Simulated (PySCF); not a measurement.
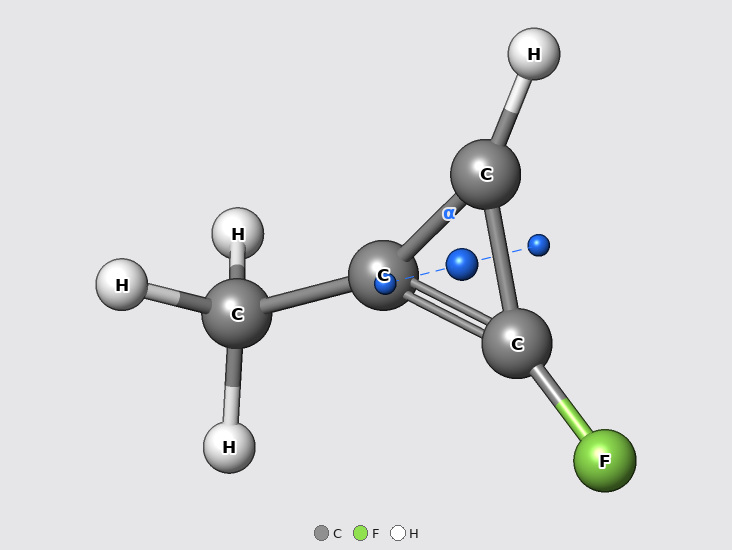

The small points mark where nucleus-independent chemical shifts (NICS) were computed: at the centre of each lettered ring and 1 Å above and below it. The species has charge +1 and is a spin singlet. Geometry: a frame of a GFN2-xTB molecular-dynamics simulation, not a minimum. Properties computed with GIAO PBE0/pcSseg-1 NMR shielding, non-relativistic, gas phase (PySCF 2.14.0).

Give NICS(0), NICS(1) and the out-of-plane component NICS(1)zz for each ring (means of the two sides).

```json
{"ring": "α", "members": "C3", "NICS(0)": "−25.5", "NICS(1)": "−12.0", "NICS(1)zz": "−19.2"}
```

Values in ppm.

Cost: the PBE0/pcSseg-1 NMR shielding run behind this (9 atoms in its input) took 4.3 s on one thread (processor not recorded).
